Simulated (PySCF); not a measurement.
# C₂HBrF₂: NMR shieldings, spin-spin couplings, relativistic core levels

Wanted: NMR shieldings, spin-spin couplings, relativistic core levels for C₂HBrF₂ (`FC(F)=CBr`).

Computed with PySCF 2.14.0 and routines of our own; the level stands in each step. Atoms count from 0.

## (1) The system as given

6 atoms, charge 0, multiplicity 1; geometry from: GFN2-xTB.

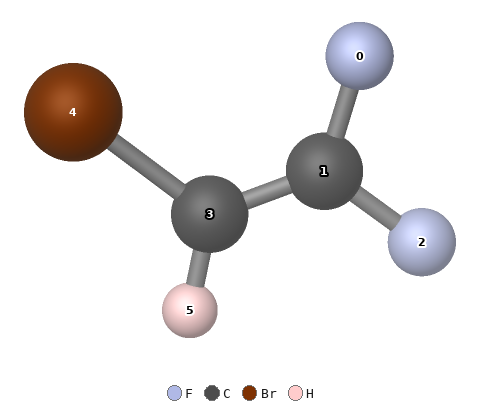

The starting geometry (fluorine light blue, carbon dark grey, bromine brown, hydrogen pink).

## (2) Geometry optimisation at PBE0-D3(BJ)/def2-SVP

Job settings and geometry (Å):

```
{"job": {"xc": "PBE0", "basis": "def2-SVP", "d3": "d3bj", "grid": 1, "maxiter": 30, "kind": "geom"}, "charge": 0, "multiplicity": 1}
F     -0.772491     1.295386     0.867534
C     -0.622844     0.253905     0.073258
F     -1.789741    -0.105601    -0.442148
C      0.508361    -0.373415    -0.198517
Br     2.147385     0.151728     0.540679
H      0.532454    -1.220013    -0.862380
```

The run is started by

```
> OMP_NUM_THREADS=1 python heavy_run.py task.json out
```

The driver reads the jobs from task.json and runs them one after another.

Log:

```text
step   0  E = -2849.52056275  max force = 0.023924
step   1  E = -2849.51765339  max force = 0.019520
step   2  E = -2849.51962827  max force = 0.018377
step   3  E = -2849.52093333  max force = 0.008907
step   4  E = -2849.52105548  max force = 0.005535
step   5  E = -2849.52125240  max force = 0.001941
step   6  E = -2849.52127314  max force = 0.000419
step   7  E = -2849.52127447  max force = 0.000173
optimisation converged
```

It took 16 s on 1 thread of Intel Xeon 6975P-C, shared host; peak memory 0.38 GiB.

The steps of the relaxation: (the energy doesn't fall at every step)

```
step  energy from step 0 (eV)  largest force component (eV/Å)
   0                   0.0000                          1.2302
   1                   0.0792                          1.0038
   2                   0.0254                          0.9450
   3                  -0.0101                          0.4580
   4                  -0.0134                          0.2846
   5                  -0.0188                          0.0998
   6                  -0.0193                          0.0215
   7                  -0.0194                          0.0089
```

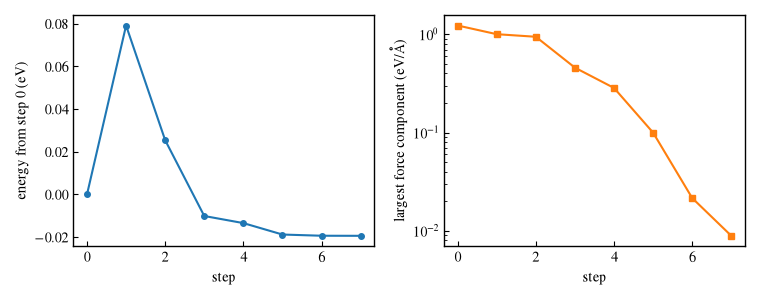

Energy and force, step by step.

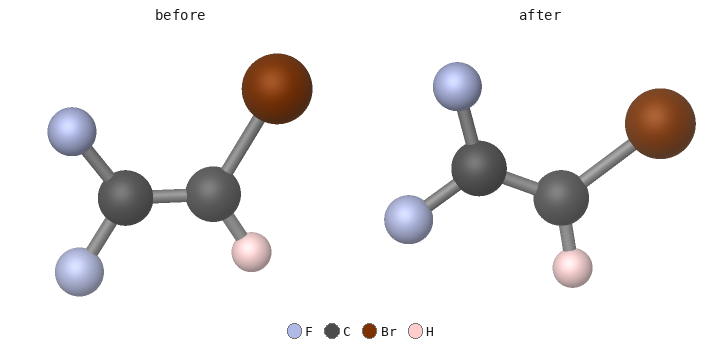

The geometry before (left) and after (right).

Distances of close pairs at the start and the end, largest changes first:

```
  bond  before (Å)  after (Å)  change (Å)
 C1–F2       1.325      1.309      -0.017
 F0–C1       1.318      1.303      -0.015
 C3–H5       1.076      1.089      +0.013
C3–Br4       1.873      1.863      -0.010
 C1–C3       1.322      1.330      +0.008
```

The end geometry stands in the next job.

| at the end point | value |
| --- | --- |
| point group (found at 0.08 Å tolerance) | Cs |
| rotational constants (GHz, main isotopes) | 10.800, 1.449, 1.278 |
| dipole moment (D) | 0.85 |

## (3) NMR shieldings: PBE0/pcJ-1 Br:dyall-v2z, spin–orbit

Job settings and geometry (Å):

```
{"job": {"kind": "hnmr", "xc": "PBE0", "basis": {"default": "pcJ-1", "Br": "dyall-v2z"}, "rel": "so"}, "charge": 0, "multiplicity": 1}
F     -0.104797     1.384109     1.022129
C     -0.484252     0.420498     0.231032
F     -1.777743     0.450394     0.035629
C      0.315388    -0.488510    -0.318960
Br     2.154857    -0.511085    -0.024365
H     -0.099149    -1.257023    -0.969434
```

Level: PBE0/pcJ-1 Br:dyall-v2z GIAO NMR shielding, X2C with spin-orbit coupling, screened-nuclear two-electron part, Gaussian nuclei, gas phase.

Log:

```text
spin-free SCF
coarse grid: 30768 points
cycle   1  E = -2882.3351991175  dE =  7.205e-01  |g| = 6.536e-01  |ddm| = 2.366e+00
cycle   2  E = -2882.2682042304  dE =  6.699e-02  |g| = 9.013e-01  |ddm| = 8.248e-01
cycle   3  E = -2882.4002104954  dE = -1.320e-01  |g| = 6.473e-02  |ddm| = 5.123e-01
cycle   4  E = -2882.4007446548  dE = -5.342e-04  |g| = 3.618e-02  |ddm| = 6.683e-02
cycle   5  E = -2882.4009423074  dE = -1.977e-04  |g| = 1.217e-02  |ddm| = 3.186e-02
cycle   6  E = -2882.4009710580  dE = -2.875e-05  |g| = 2.982e-03  |ddm| = 9.058e-03
cycle   7  E = -2882.4009724737  dE = -1.416e-06  |g| = 4.701e-04  |ddm| = 2.085e-03
final grid: 64072 points
cycle   8  E = -2882.4011415353  dE = -5.655e-08  |g| = 7.978e-04  |ddm| = 9.630e-04
cycle   9  E = -2882.4011414865  dE =  4.879e-08  |g| = 8.042e-04  |ddm| = 1.054e-03
cycle  10  E = -2882.4011415750  dE = -8.852e-08  |g| = 2.032e-04  |ddm| = 7.138e-04
cycle  11  E = -2882.4011415810  dE = -5.989e-09  |g| = 1.039e-04  |ddm| = 1.816e-04
cycle  12  E = -2882.4011415829  dE = -1.943e-09  |g| = 9.667e-06  |ddm| = 7.398e-05
converged SCF energy = -2882.4011415829
two-component SCF
cycle   1  E = -2882.3343260121  dE = -2.882e+03  |FDS-SDF| = 2.194e+01
cycle   2  E = -2882.4790506666  dE = -1.447e-01  |FDS-SDF| = 9.660e-02
cycle   3  E = -2882.4791867612  dE = -1.361e-04  |FDS-SDF| = 4.135e-03
cycle   4  E = -2882.4791974738  dE = -1.071e-05  |FDS-SDF| = 1.922e-03
cycle   5  E = -2882.4791989457  dE = -1.472e-06  |FDS-SDF| = 1.012e-03
cycle   6  E = -2882.4791995558  dE = -6.102e-07  |FDS-SDF| = 1.543e-04
cycle   7  E = -2882.4791995784  dE = -2.259e-08  |FDS-SDF| = 7.666e-05
converged, E = -2882.4791995784

Field gradients (au) and densities at the nuclei (bohr^-3)
atom        Vxx        Vyy        Vzz        centre      nuclear mean
  0 F     -1.2519    -1.5777     2.8296        449.578        449.558
  1 C     -0.2001    -0.2119     0.4120        125.827        125.825
  2 F     -1.3249    -1.5359     2.8608        449.572        449.552
  3 C     -0.1397    -0.1617     0.3014        125.791        125.788
  4 Br    -4.2424    -4.6553     8.8977      40817.476      40757.723
  5 H     -0.1285    -0.1717     0.3003          0.462          0.462
without picture change
  4 Br                           9.1979                     66240.843

Core orbital energies (eV)
atom   shell        mean    spread
  4 Br 1s       -13365.164   0.000
  4 Br 2s        -1754.484   0.000
  4 Br 3s         -247.497   0.000
  4 Br 4s          -22.955   0.000
  4 Br 2p1/2     -1578.106   0.000
  4 Br 2p3/2     -1530.754   0.076
  4 Br 3p1/2      -185.794   0.000
  4 Br 3p3/2      -178.850   0.257
  4 Br 3d3/2       -71.869   0.286
  4 Br 3d5/2       -70.774   0.387

Shielding tensors (ppm)
atom      isotropic    diamagn.    paramagn.     s11        s22        s33       span
  0 F       261.68      469.37     -207.68     203.47     285.64     295.95      92.48
  1 C        18.80      246.77     -227.97     -80.97      54.66      82.70     163.66
  2 F       260.68      469.61     -208.93     199.21     266.65     316.20     116.99
  3 C       119.22      253.51     -134.29      63.60     128.01     166.06     102.46
  4 Br     2637.13     2985.11     -347.98    2284.81    2530.52    3096.06     811.25
  5 H        26.46       28.55       -2.09      20.72      26.22      32.44      11.72
```

It took 50 s on 1 thread of Intel Xeon 6975P-C, shared host; peak memory 1.2 GiB.

Key values:

```csv
quantity,value
energy from spin-orbit coupling,-0.0781 Eh
```

The fields below are evaluated on a grid from the run's orbitals.

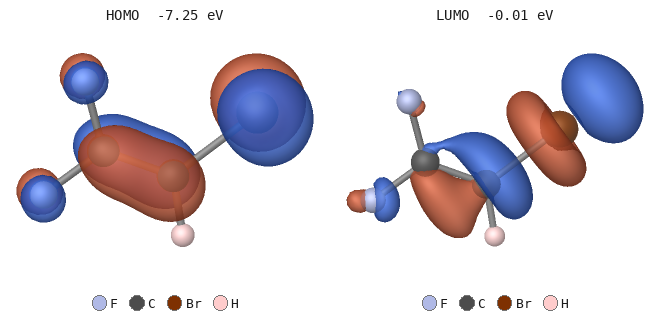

Frontier orbitals at PBE0/dyall-v2z+pcJ-1; each surface holds 70 % of the orbital's density, blue and red mark the sign.

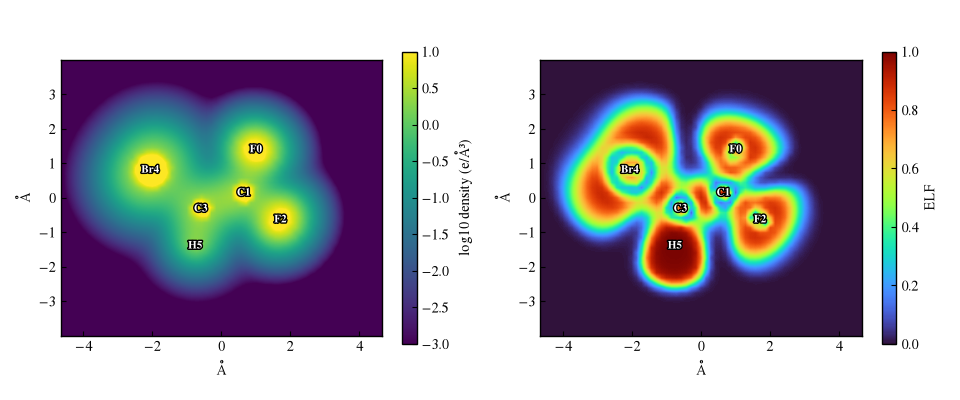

Density (left) and ELF (right) in a plane through or near 6 of the atoms.

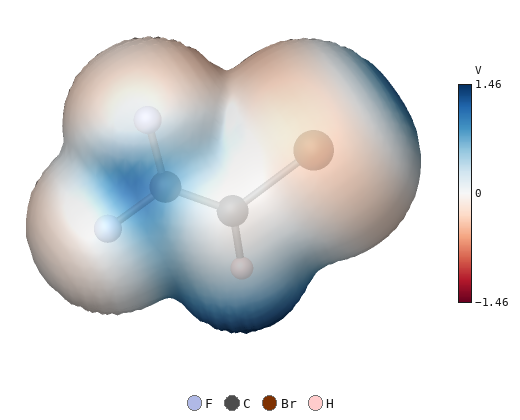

The potential that a unit positive charge feels on the 0.002 e/bohr³ surface, from -0.37 V near F0 to 1.46 V near H5.

## (4) Spin-spin couplings: PBE0/pcJ-1 Br:dyall-v2z, spin–orbit

Job settings and geometry (Å):

```
{"job": {"kind": "hj", "xc": "PBE0", "basis": {"default": "pcJ-1", "Br": "dyall-v2z"}, "rel": "so", "atoms": [4]}, "charge": 0, "multiplicity": 1}
F     -0.104797     1.384109     1.022129
C     -0.484252     0.420498     0.231032
F     -1.777743     0.450394     0.035629
C      0.315388    -0.488510    -0.318960
Br     2.154857    -0.511085    -0.024365
H     -0.099149    -1.257023    -0.969434
```

With the program's defaults for keys left out, this is: PBE0/pcJ-1 Br:dyall-v2z indirect spin-spin coupling, X2C with spin-orbit coupling, screened-nuclear two-electron part, Gaussian nuclei, gas phase.

Log:

```text
spin-free SCF
coarse grid: 30768 points
cycle   1  E = -2882.3351991175  dE =  7.205e-01  |g| = 6.536e-01  |ddm| = 2.366e+00
cycle   2  E = -2882.2682042304  dE =  6.699e-02  |g| = 9.013e-01  |ddm| = 8.248e-01
cycle   3  E = -2882.4002104954  dE = -1.320e-01  |g| = 6.473e-02  |ddm| = 5.123e-01
cycle   4  E = -2882.4007446548  dE = -5.342e-04  |g| = 3.618e-02  |ddm| = 6.683e-02
cycle   5  E = -2882.4009423074  dE = -1.977e-04  |g| = 1.217e-02  |ddm| = 3.186e-02
cycle   6  E = -2882.4009710580  dE = -2.875e-05  |g| = 2.982e-03  |ddm| = 9.058e-03
cycle   7  E = -2882.4009724737  dE = -1.416e-06  |g| = 4.701e-04  |ddm| = 2.085e-03
final grid: 64072 points
cycle   8  E = -2882.4011415353  dE = -5.655e-08  |g| = 7.978e-04  |ddm| = 9.630e-04
cycle   9  E = -2882.4011414865  dE =  4.879e-08  |g| = 8.042e-04  |ddm| = 1.054e-03
cycle  10  E = -2882.4011415750  dE = -8.852e-08  |g| = 2.032e-04  |ddm| = 7.138e-04
cycle  11  E = -2882.4011415810  dE = -5.989e-09  |g| = 1.039e-04  |ddm| = 1.816e-04
cycle  12  E = -2882.4011415829  dE = -1.943e-09  |g| = 9.667e-06  |ddm| = 7.398e-05
converged SCF energy = -2882.4011415829
two-component SCF
cycle   1  E = -2882.3343260121  dE = -2.882e+03  |FDS-SDF| = 2.194e+01
cycle   2  E = -2882.4790506666  dE = -1.447e-01  |FDS-SDF| = 9.660e-02
cycle   3  E = -2882.4791867612  dE = -1.361e-04  |FDS-SDF| = 4.135e-03
cycle   4  E = -2882.4791974738  dE = -1.071e-05  |FDS-SDF| = 1.922e-03
cycle   5  E = -2882.4791989457  dE = -1.472e-06  |FDS-SDF| = 1.012e-03
cycle   6  E = -2882.4791995558  dE = -6.102e-07  |FDS-SDF| = 1.543e-04
cycle   7  E = -2882.4791995784  dE = -2.259e-08  |FDS-SDF| = 7.666e-05
converged, E = -2882.4791995784

Indirect spin-spin couplings
  i        j     bonds      J/Hz   K/1e19 T2/J   anisotropy/Hz
  4  79Br   0  19F    3       23.73        8.35       122.2
  4  79Br   1  13C    2        1.75        2.31       -88.2
  4  79Br   2  19F    3     -137.14      -48.25      -369.4
  4  79Br   3  13C    1     -184.57     -243.01       167.8
  4  79Br   5   1H    2       29.94        9.91        42.4
```

Run time: 38 s. Hardware: 1 thread of Intel Xeon 6975P-C, shared host; peak memory 0.78 GiB.

From this job:

```
                       quantity       value
energy from spin-orbit coupling  -0.0781 Eh
```

## (5) Relativistic core levels: PBE0/pcJ-1 Br:dyall-v2z, spin–orbit

Job settings and geometry (Å):

```
{"job": {"kind": "hxps", "xc": "PBE0", "basis": {"default": "pcJ-1", "Br": "dyall-v2z"}, "rel": "so", "holes": [[4, "3d"]]}, "charge": 0, "multiplicity": 1}
F     -0.104797     1.384109     1.022129
C     -0.484252     0.420498     0.231032
F     -1.777743     0.450394     0.035629
C      0.315388    -0.488510    -0.318960
Br     2.154857    -0.511085    -0.024365
H     -0.099149    -1.257023    -0.969434
```

Level: PBE0/pcJ-1 Br:dyall-v2z core ionisation, delta-SCF with one localised hole, X2C with spin-orbit coupling, screened-nuclear two-electron part, Gaussian nuclei, gas phase.

Log:

```text
spin-free SCF
coarse grid: 30768 points
cycle   1  E = -2882.3351991175  dE =  7.205e-01  |g| = 6.536e-01  |ddm| = 2.366e+00
cycle   2  E = -2882.2682042304  dE =  6.699e-02  |g| = 9.013e-01  |ddm| = 8.248e-01
cycle   3  E = -2882.4002104954  dE = -1.320e-01  |g| = 6.473e-02  |ddm| = 5.123e-01
cycle   4  E = -2882.4007446548  dE = -5.342e-04  |g| = 3.618e-02  |ddm| = 6.683e-02
cycle   5  E = -2882.4009423074  dE = -1.977e-04  |g| = 1.217e-02  |ddm| = 3.186e-02
cycle   6  E = -2882.4009710580  dE = -2.875e-05  |g| = 2.982e-03  |ddm| = 9.058e-03
cycle   7  E = -2882.4009724737  dE = -1.416e-06  |g| = 4.701e-04  |ddm| = 2.085e-03
final grid: 64072 points
cycle   8  E = -2882.4011415353  dE = -5.655e-08  |g| = 7.978e-04  |ddm| = 9.630e-04
cycle   9  E = -2882.4011414865  dE =  4.879e-08  |g| = 8.042e-04  |ddm| = 1.054e-03
cycle  10  E = -2882.4011415750  dE = -8.852e-08  |g| = 2.032e-04  |ddm| = 7.138e-04
cycle  11  E = -2882.4011415810  dE = -5.989e-09  |g| = 1.039e-04  |ddm| = 1.816e-04
cycle  12  E = -2882.4011415829  dE = -1.943e-09  |g| = 9.667e-06  |ddm| = 7.398e-05
converged SCF energy = -2882.4011415829
two-component SCF
cycle   1  E = -2882.3343260121  dE = -2.882e+03  |FDS-SDF| = 2.194e+01
cycle   2  E = -2882.4790506666  dE = -1.447e-01  |FDS-SDF| = 9.660e-02
cycle   3  E = -2882.4791867612  dE = -1.361e-04  |FDS-SDF| = 4.135e-03
cycle   4  E = -2882.4791974738  dE = -1.071e-05  |FDS-SDF| = 1.922e-03
cycle   5  E = -2882.4791989457  dE = -1.472e-06  |FDS-SDF| = 1.012e-03
cycle   6  E = -2882.4791995558  dE = -6.102e-07  |FDS-SDF| = 1.543e-04
cycle   7  E = -2882.4791995784  dE = -2.259e-08  |FDS-SDF| = 7.666e-05
converged, E = -2882.4791995784

Field gradients (au) and densities at the nuclei (bohr^-3)
atom        Vxx        Vyy        Vzz        centre      nuclear mean
  0 F     -1.2519    -1.5777     2.8296        449.578        449.558
  1 C     -0.2001    -0.2119     0.4120        125.827        125.825
  2 F     -1.3249    -1.5359     2.8608        449.572        449.552
  3 C     -0.1397    -0.1617     0.3014        125.791        125.788
  4 Br    -4.2424    -4.6553     8.8977      40817.476      40757.723
  5 H     -0.1285    -0.1717     0.3003          0.462          0.462
without picture change
  4 Br                           9.1979                     66240.843

Core orbital energies (eV)
atom   shell        mean    spread
  4 Br 1s       -13365.164   0.000
  4 Br 2s        -1754.484   0.000
  4 Br 3s         -247.497   0.000
  4 Br 4s          -22.955   0.000
  4 Br 2p1/2     -1578.106   0.000
  4 Br 2p3/2     -1530.754   0.076
  4 Br 3p1/2      -185.794   0.000
  4 Br 3p3/2      -178.850   0.257
  4 Br 3d3/2       -71.869   0.286
  4 Br 3d5/2       -70.774   0.387

hole in 3d5/2 of atom 4
cycle   1  E = -2879.3044309695  dE = -2.879e+03  |FDS-SDF| = 2.199e+00
cycle   2  E = -2879.4244728180  dE = -1.200e-01  |FDS-SDF| = 2.165e+00
cycle   3  E = -2879.6575785318  dE = -2.331e-01  |FDS-SDF| = 1.325e-01
cycle   4  E = -2879.6592252349  dE = -1.647e-03  |FDS-SDF| = 5.356e-02
cycle   5  E = -2879.6596266660  dE = -4.014e-04  |FDS-SDF| = 1.512e-02
cycle   6  E = -2879.6596598529  dE = -3.319e-05  |FDS-SDF| = 3.826e-03
cycle   7  E = -2879.6596628358  dE = -2.983e-06  |FDS-SDF| = 8.073e-04
cycle   8  E = -2879.6596630426  dE = -2.069e-07  |FDS-SDF| = 3.487e-04
cycle   9  E = -2879.6596630748  dE = -3.220e-08  |FDS-SDF| = 1.513e-04
converged, E = -2879.6596630748

Core binding energies (eV)
atom   line    delta-SCF   -orbital   splitting
  4 Br 3d5/2      76.653      70.77     1.095
```

It took 28 s on 1 thread of Intel Xeon 6975P-C, shared host; peak memory 0.92 GiB.

From this job:

```
                       quantity       value
energy from spin-orbit coupling  -0.0781 Eh
```

## (6) NMR shieldings: PBE0/pcJ-1 Br:dyall-v2z, non-relativistic

Job settings and geometry (Å):

```
{"job": {"kind": "hnmr", "xc": "PBE0", "basis": {"default": "pcJ-1", "Br": "dyall-v2z"}, "rel": "nr"}, "charge": 0, "multiplicity": 1}
F     -0.104797     1.384109     1.022129
C     -0.484252     0.420498     0.231032
F     -1.777743     0.450394     0.035629
C      0.315388    -0.488510    -0.318960
Br     2.154857    -0.511085    -0.024365
H     -0.099149    -1.257023    -0.969434
```

Method: PBE0/pcJ-1 Br:dyall-v2z GIAO NMR shielding, non-relativistic, Gaussian nuclei, gas phase.

Log:

```text
non-relativistic SCF
coarse grid: 30768 points
cycle   1  E = -2849.9596850542  dE = -2.059e+01  |g| = 2.290e+00  |ddm| = 2.440e+00
cycle   2  E = -2849.9091783085  dE =  5.051e-02  |g| = 1.218e+00  |ddm| = 7.861e-01
cycle   3  E = -2849.9898130325  dE = -8.063e-02  |g| = 6.248e-01  |ddm| = 7.511e-01
cycle   4  E = -2850.0461552100  dE = -5.634e-02  |g| = 1.413e-01  |ddm| = 3.643e-01
cycle   5  E = -2850.0489064289  dE = -2.751e-03  |g| = 2.571e-02  |ddm| = 8.506e-02
cycle   6  E = -2850.0489937115  dE = -8.728e-05  |g| = 1.313e-02  |ddm| = 2.474e-02
cycle   7  E = -2850.0490273190  dE = -3.361e-05  |g| = 1.352e-03  |ddm| = 9.432e-03
cycle   8  E = -2850.0490276113  dE = -2.923e-07  |g| = 4.101e-04  |ddm| = 1.696e-03
final grid: 64072 points
cycle   9  E = -2850.0490452715  dE =  1.285e-08  |g| = 5.320e-04  |ddm| = 1.120e-03
cycle  10  E = -2850.0490452288  dE =  4.269e-08  |g| = 7.161e-04  |ddm| = 1.274e-03
cycle  11  E = -2850.0490453363  dE = -1.076e-07  |g| = 7.887e-05  |ddm| = 6.843e-04
cycle  12  E = -2850.0490453372  dE = -8.740e-10  |g| = 1.586e-05  |ddm| = 5.722e-05
converged SCF energy = -2850.0490453372
check of the scalar solution
cycle   1  E = -2850.0490453372  dE = -2.850e+03  |FDS-SDF| = 1.586e-05
cycle   2  E = -2850.0490453371  dE =  5.139e-11  |FDS-SDF| = 2.159e-05
converged, E = -2850.0490453371

Field gradients (au) and densities at the nuclei (bohr^-3)
atom        Vxx        Vyy        Vzz        centre      nuclear mean
  0 F     -1.2465    -1.5757     2.8222        444.826        444.800
  1 C     -0.2011    -0.2105     0.4115        125.254        125.251
  2 F     -1.3192    -1.5341     2.8534        444.819        444.793
  3 C     -0.1403    -0.1618     0.3021        125.215        125.213
  4 Br    -3.9729    -4.3646     8.3374      29275.593      29251.766
  5 H     -0.1284    -0.1718     0.3002          0.462          0.462

Core orbital energies (eV)
atom   shell        mean    spread
  4 Br 1s       -13148.819   0.000
  4 Br 2s        -1704.312   0.000
  4 Br 3s         -239.135   0.000
  4 Br 4s          -22.333   0.000
  4 Br 2p        -1534.771   0.114
  4 Br 3p         -179.367   0.389
  4 Br 3d          -72.890   0.426

Shielding tensors (ppm)
atom      isotropic    diamagn.    paramagn.     s11        s22        s33       span
  0 F       257.06      472.35     -215.29     196.91     281.95     292.31      95.40
  1 C        16.04      247.57     -231.53     -82.43      50.57      79.99     162.41
  2 F       255.45      472.58     -217.13     192.90     260.66     312.80     119.90
  3 C       103.64      254.16     -150.52      53.34     115.00     142.60      89.26
  4 Br     2323.69     3121.01     -797.32    1935.38    2182.37    2853.32     917.94
  5 H        26.56       28.48       -1.92      20.67      26.44      32.56      11.89
```

Wall time 16 s (1 thread of Intel Xeon 6975P-C, shared host); peak memory 0.95 GiB.

## (7) Spin-spin couplings: PBE0/pcJ-1 Br:dyall-v2z, non-relativistic

Job settings and geometry (Å):

```
{"job": {"kind": "hj", "xc": "PBE0", "basis": {"default": "pcJ-1", "Br": "dyall-v2z"}, "rel": "nr", "atoms": [4]}, "charge": 0, "multiplicity": 1}
F     -0.104797     1.384109     1.022129
C     -0.484252     0.420498     0.231032
F     -1.777743     0.450394     0.035629
C      0.315388    -0.488510    -0.318960
Br     2.154857    -0.511085    -0.024365
H     -0.099149    -1.257023    -0.969434
```

Method: PBE0/pcJ-1 Br:dyall-v2z indirect spin-spin coupling, non-relativistic, Gaussian nuclei, gas phase.

Log:

```text
non-relativistic SCF
coarse grid: 30768 points
cycle   1  E = -2849.9596850542  dE = -2.059e+01  |g| = 2.290e+00  |ddm| = 2.440e+00
cycle   2  E = -2849.9091783085  dE =  5.051e-02  |g| = 1.218e+00  |ddm| = 7.861e-01
cycle   3  E = -2849.9898130325  dE = -8.063e-02  |g| = 6.248e-01  |ddm| = 7.511e-01
cycle   4  E = -2850.0461552100  dE = -5.634e-02  |g| = 1.413e-01  |ddm| = 3.643e-01
cycle   5  E = -2850.0489064289  dE = -2.751e-03  |g| = 2.571e-02  |ddm| = 8.506e-02
cycle   6  E = -2850.0489937115  dE = -8.728e-05  |g| = 1.313e-02  |ddm| = 2.474e-02
cycle   7  E = -2850.0490273190  dE = -3.361e-05  |g| = 1.352e-03  |ddm| = 9.432e-03
cycle   8  E = -2850.0490276113  dE = -2.923e-07  |g| = 4.101e-04  |ddm| = 1.696e-03
final grid: 64072 points
cycle   9  E = -2850.0490452715  dE =  1.285e-08  |g| = 5.320e-04  |ddm| = 1.120e-03
cycle  10  E = -2850.0490452288  dE =  4.269e-08  |g| = 7.161e-04  |ddm| = 1.274e-03
cycle  11  E = -2850.0490453363  dE = -1.076e-07  |g| = 7.887e-05  |ddm| = 6.843e-04
cycle  12  E = -2850.0490453372  dE = -8.740e-10  |g| = 1.586e-05  |ddm| = 5.722e-05
converged SCF energy = -2850.0490453372
two-component SCF
cycle   1  E = -2850.0490453372  dE = -2.850e+03  |FDS-SDF| = 1.586e-05
cycle   2  E = -2850.0490453372  dE =  4.866e-11  |FDS-SDF| = 2.159e-05
converged, E = -2850.0490453372

Indirect spin-spin couplings
  i        j     bonds      J/Hz   K/1e19 T2/J   anisotropy/Hz
  4  79Br   0  19F    3       22.08        7.77       118.0
  4  79Br   1  13C    2        3.71        4.88       -85.2
  4  79Br   2  19F    3     -134.36      -47.27      -370.2
  4  79Br   3  13C    1     -170.45     -224.42       210.4
  4  79Br   5   1H    2       29.65        9.82        37.2
```

Wall time 31 s (1 thread of Intel Xeon 6975P-C, shared host); peak memory 0.73 GiB.

(Continued in part 2 of 2.)
